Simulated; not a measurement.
The U³⁸⁺ ion in the configuration [Kr] 4d10 4f8 (4f5/2: 6, 4f7/2: 2). Theory: Dirac Kohn-Sham, LB94 model potential, spin-unpolarised, spherical densities, finite nucleus (computed with the in-house radial solver).

```
Z 92
configuration [Kr] 4d10 4f8
relativity Dirac
functional lda,pw
spin unpolarised
j_filling energy
nucleus finite rms 5.8571 fm
c 137.035999084
```

Wanted: the large and small radial components of the 4f7/2 spinor.

The spinor has κ = −4: the large component has l = 3 and 0 radial nodes, the small one has l = 4. The small component carries 0.28 % of the norm; ⟨r⟩ = 0.320 bohr and the eigenvalue is −1681 eV.

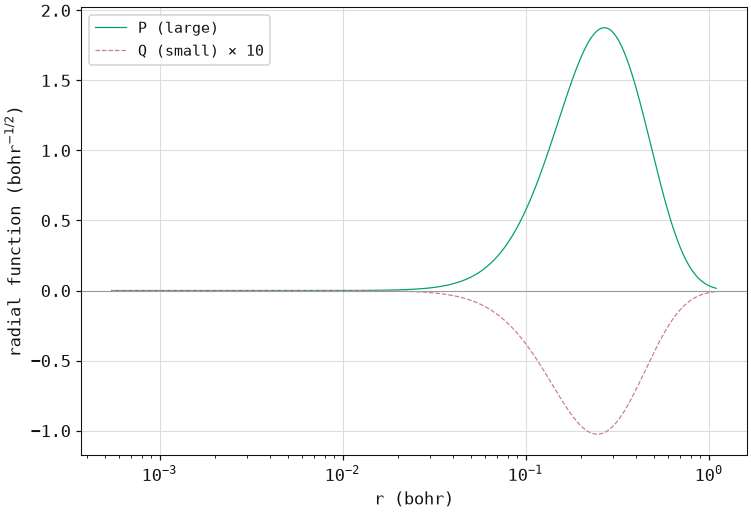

Run time: the run behind this took 0.24 s of wall time on one thread (processor not recorded).
